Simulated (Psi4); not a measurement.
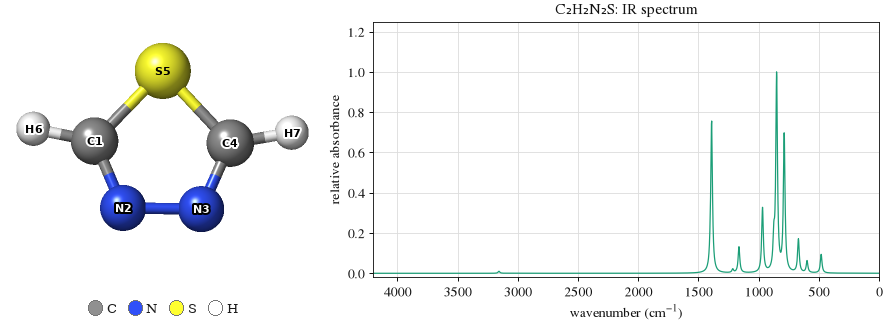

Infrared spectrum of C₂H₂N₂S, SMILES c1nncs1. Unscaled harmonic wavenumbers and double-harmonic intensities, BLYP/def2-SVP (dispersion D4) in Psi4, at a geometry relaxed at this level, isolated molecule. Lorentzian lines of 16 cm⁻¹ full width. Close modes add up in the curve.

### Which lines are the most intense?

851.4 cm⁻¹ (51.4 km/mol), 1391.0 cm⁻¹ (39.2 km/mol) and 788.5 cm⁻¹ (35.8 km/mol).

### Which is the highest mode?

3158.4 cm⁻¹ (0.3 km/mol), a very weak line.

### List the modes.

```csv
cm⁻¹,km/mol
481.5,4.9
598.7,3.1
611.7,0.0
670.4,8.7
767.7,0.0
788.5,35.8
851.4,51.4
874.5,7.7
968.5,16.9
1164.1,6.9
1215.6,0.9
1391.0,39.2
1402.0,2.5
3154.6,0.3
3158.4,0.3
```

Note: double-zeta basis.

The Psi4 run behind this (7 atoms in its input) took 4.9 min (wall time) on one thread of Intel Xeon Platinum 8375C (Ice Lake). Launch command: `psi4 -i job.dat -o job.out -n 1`. The host was shared, so the time is rough.
